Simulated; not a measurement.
Consider this structure, AcSi.

```cif
data_structure
_symmetry_space_group_name_H-M 'Cmcm'
_symmetry_Int_Tables_number 63
_cell_length_a 4.7460
_cell_length_b 11.7464
_cell_length_c 4.1042
_cell_angle_alpha 90.000
_cell_angle_beta 90.000
_cell_angle_gamma 90.000
_cell_volume 228.80
loop_
_atom_site_label
_atom_site_type_symbol
_atom_site_symmetry_multiplicity
_atom_site_Wyckoff_symbol
_atom_site_fract_x
_atom_site_fract_y
_atom_site_fract_z
_atom_site_occupancy
Ac1 Ac 4 c 0.00000 0.14174 0.75000 1
Si1 Si 4 c 0.00000 0.43570 0.75000 1
```

It is based on the geometry relaxed at fixed volume with DFT PBE, scalar-relativistic, plane waves, PAW; the starting structure was generated, so it need not be a known form of this composition.

### Where will the first 2 clear peaks of its X-ray PDF lie (peak width σ = 0.08 Å), and from which pairs do they come?

1. 3.30 Å: Ac–Si at 3.27–3.45 Å
2. 4.04 Å: Ac–Ac at 3.91–4.10 Å

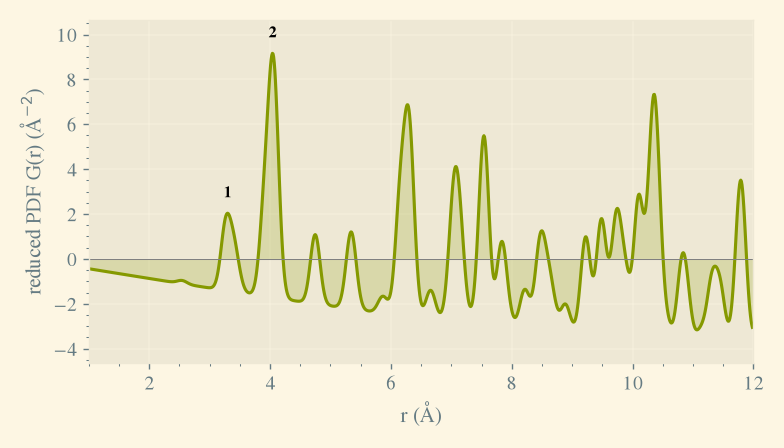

The curve is a calculated X-ray PDF: distances of the static structure, each pair weighted by the product of the atomic numbers (X-ray weights at Q = 0), broadened by Gaussians with σ = 0.08 Å, damped by exp(−(Q_damp r)²/2) with Q_damp = 0.060 Å⁻¹. No termination ripples are included.

The PBE fixed-volume relaxation behind this (4 atoms in its input) took 67 s on 2 threads (processor not recorded). The program was a development build.
